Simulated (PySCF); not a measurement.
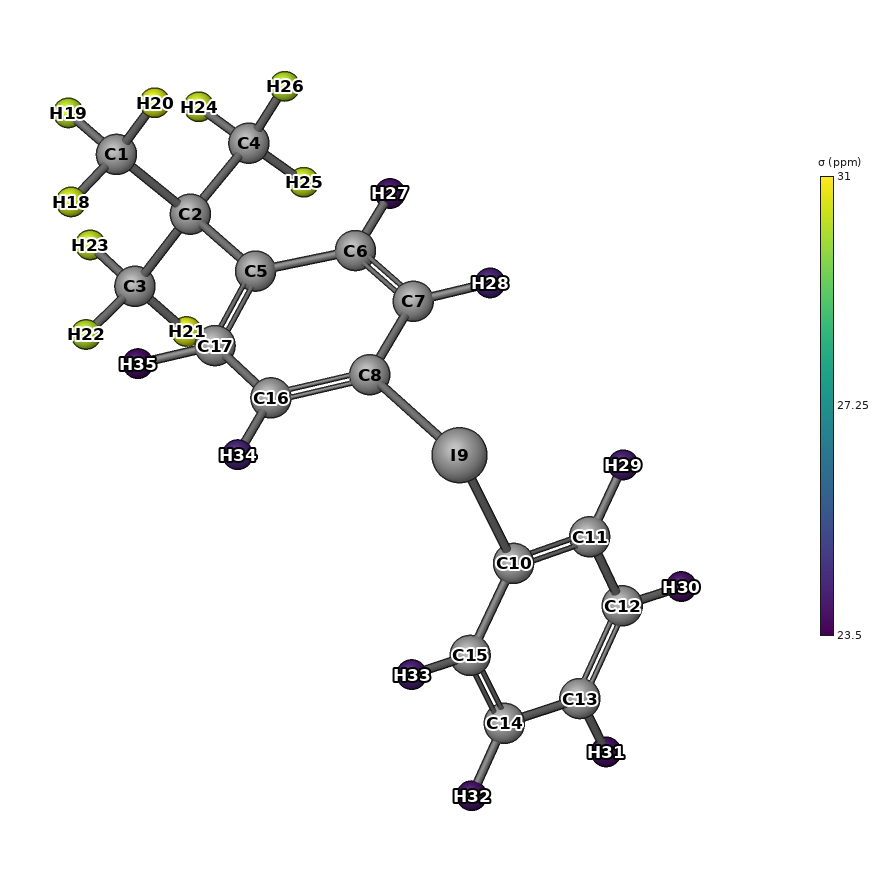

Atoms are coloured by their isotropic NMR shieldings (H only, the others grey). The species has charge +1 and is a spin singlet. The computed structure is the end point of a GFN2-xTB optimisation. No frequency run is at hand to confirm it as a minimum. Level of theory: GIAO KT3/pcSseg-1 (def2-SVP on I) NMR shielding, non-relativistic, gas phase, but for def2 core potentials on I (PySCF 2.14.0).

List the isotropic NMR shieldings of the H atoms.

```csv
atom,σ (ppm)
H18,30.38
H19,30.18
H20,30.50
H21,30.53
H22,30.13
H23,30.29
H24,30.31
H25,30.30
H26,30.15
H27,23.94
H28,24.26
H29,24.13
H30,23.89
H31,23.83
H32,23.91
H33,24.13
H34,24.27
H35,23.77
```

The geometry is semi-empirical. Around I such bond lengths and angles can be off by a tenth of an ångström or more and by several degrees, and values that hang on the shape move with them.

Time and hardware: the KT3/pcSseg-1 I:def2-SVP NMR shielding run behind this (35 atoms in its input) took 99 s of wall time on one thread of Arm Neoverse N1, with a peak memory of 0.57 GiB. The host was shared with other jobs.
